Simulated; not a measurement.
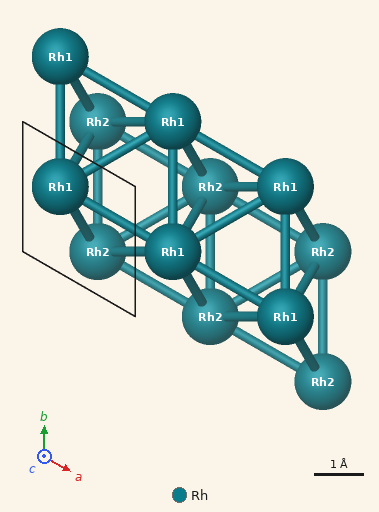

A crystal of Rh (built on the hcp type) (coarse preliminary run), before the relaxation. The picture is a ball-and-stick view of the cell of the calculation, repeated 3 × 2 × 1 with one cell outlined, seen along the c axis.

Computed with an electronic-structure code, DFT PBE, scalar-relativistic, plane waves, PAW.

Input file:
```yaml
crystal:
  lattice:
    - [2.6868192162, 0.0, 0.0]
    - [-1.3434096081, 2.3268536966, 0.0]
    - [0.0, 0.0, 4.3884713865]
  atoms:
    - { symbol: Rh, position: [0.3333333333, 0.6666666667, 0.75] }
    - { symbol: Rh, position: [0.6666666667, 0.3333333333, 0.25] }
basis:
  ecutwfc: 600
  ecutrho_ratio: 5
kpoints:
  mp_grid: { grid: [8, 8, 4] }
hamiltonian:
  xc: pbe
scf:
  occupations: { method: gaussian, width: 0.05 }
output:
  forces: true
  stress: true
  eigenvalues: true
relax:
  f_tol: 0.03
  max_steps: 60
  cell: { stress_tol: 0.3 }
```

### Predict the outcome.

The energy falls by 24.5 meV per cell of the calculation in 3 accepted moves (4 points after the start). All forces vanish by symmetry, so only the cell relaxes. The pressure goes from 7.51 to 0.01 GPa. At 1 point the geometry stayed and the basis and grid were re-selected for the new cell (energy shift of less than 0.05 meV per cell of the calculation at most each time). The atoms keep their places relative to the cell (all moves are under 0.005 Å). The drawn cell changes as follows: a = b 2.687 → 2.730 Å (+1.6 %), c 4.388 → 4.368 Å (−0.5 %); the volume changes by +2.8 %. Some distances before and after: Rh1–Rh1 2.687 → 2.730 Å, Rh1–Rh2 2.687 → 2.694 Å. The space group stays P6_3/mmc (No. 194).

Step by step:

| step | E − E(0), meV/atom | pressure, GPa | volume, Å³/atom | note |
| --- | --- | --- | --- | --- |
| 0 | 0.00 | 7.51 | 13.718 |  |
| 1 | -6.93 | -5.30 | 14.416 |  |
| 2 | -12.17 | -0.58 | 14.133 |  |
| 3 | -12.27 | 0.01 | 14.101 |  |
| 4 | -12.27 | 0.01 | 14.101 | same geometry, new basis |

Final geometry:

```
Rh
1.0
     2.73037    0.00000    0.00000
    -1.36518    2.36457    0.00000
     0.00000    0.00000    4.36822
Rh
2
Direct
  0.33333 0.66667 0.75000
  0.66667 0.33333 0.25000
```

The end point in the same view:

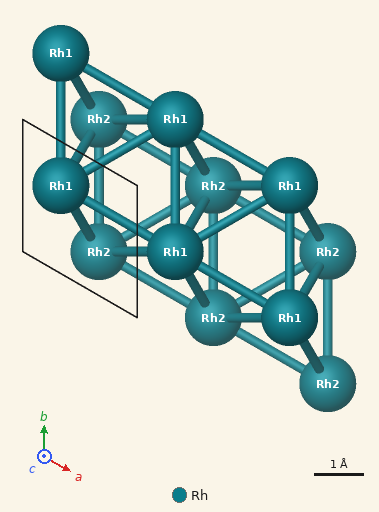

Timing: the PBE cell relaxation behind this (2 atoms in its input) needed 2.9 s (wall time) on 4 threads (processor not recorded). The program was a development build.
